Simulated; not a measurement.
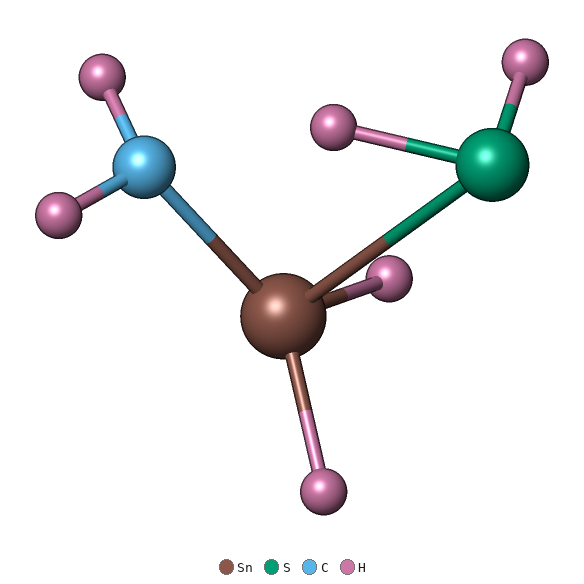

Sticks follow a distance rule. Harmonic vibrations computed with RKS PBE0-D4/def2-TZVP, core potentials on Sn at a stationary point of the same level.

Q: Minimum or transition state?

A: A first-order saddle point: one imaginary frequency, 426i cm⁻¹.

Q: How many vibrational modes are there, and where do they lie?

A: 21 modes: 426i, 122, 231, 326, 361, 417, 490, 550, 566, 610, 683, 737, 815, 1227, 1356, 1533, 1927, 1941, 2722, 3120, 3221 cm⁻¹.

Time and hardware: the PBE0-D4/def2-TZVP vibrational analysis behind this (9 atoms in its input) needed 79 s of wall time on 4 threads of Arm Neoverse V2. The host was shared, and the program was a development build.
